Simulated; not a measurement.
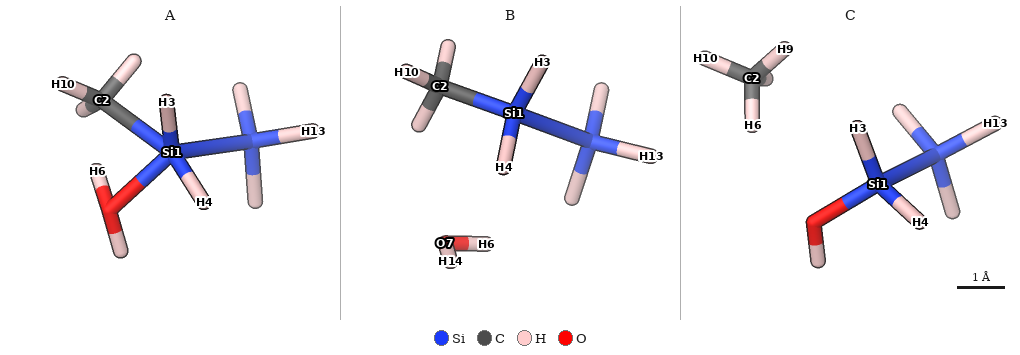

Three geometries of CH10OSi2: a saddle point and the two minima that it joins, in shuffled order. Style: stick. Shown from a free direction. Sticks join atoms that are closer than about 1.2 times the sum of their covalent radii (a little more with hydrogen).

Stationary points at PBE0-D4/def2-TZVP, single-point energies with CCSD(T)/CBS, B97M-V, CCSD(T) (def2-TZVPP where no basis is named). The energies are electronic, without zero-point or thermal terms, and both ends are the minima reached downhill from the saddle, with any fragments still in contact. CCSD(T)/CBS stands for a frozen-core estimate: MP2 correlation extrapolated from def2-TZVPP and def2-QZVPP, CCSD(T) minus MP2 from the smaller set.

Q: Identify the saddle point and describe the reaction.

A: Frame A is the saddle point. Counted by bonded pieces, B holds CH₈Si₂ + H₂O and C holds CH₄ + Si₂H₆O. From B over the saddle to C, bonds form: O–Si (3.52 → 1.86 → 1.66 Å), C–H (3.71 → 1.52 → 1.09 Å). Bonds break: C–Si (1.87 → 2.23 → 4.01 Å), H–O (0.96 → 1.10 → 2.70 Å). The saddle has one imaginary mode, 1095i cm⁻¹. With CCSD(T)/CBS the barrier is 2.21 eV from B and 3.02 eV from C, and C lies 0.81 eV below B.

| level | barrier from B (eV) | barrier from C (eV) | C less B (eV) |
| --- | --- | --- | --- |
| CCSD(T)/CBS | 2.21 | 3.02 | −0.81 |
| B97M-V | 2.16 | 2.99 | −0.83 |
| CCSD(T) | 2.23 | 3.03 | −0.80 |

Against CCSD(T)/CBS, CCSD(T) comes closest on the barrier from B (+0.02 eV) and B97M-V misses most (−0.05 eV).

Wall-clock times with 14 atoms in the input, where recorded: B97M-V/def2-TZVPP (3 runs), 4.8 to 6 s each; PBE0-D4/def2-TZVP vibrational analysis (3 runs), 90 to 97 s each; CCSD(T)/def2-TZVPP (3 runs), 95 to 99 s each. They ran on 8 threads of Arm Neoverse V1. Launch command: `dft run in.yaml --threads 8 --pin off --events-out ev --progress --plain --max-ram 19148MiB`. This isn't a like-for-like benchmark. The hosts were shared with other jobs. The program was a development build.
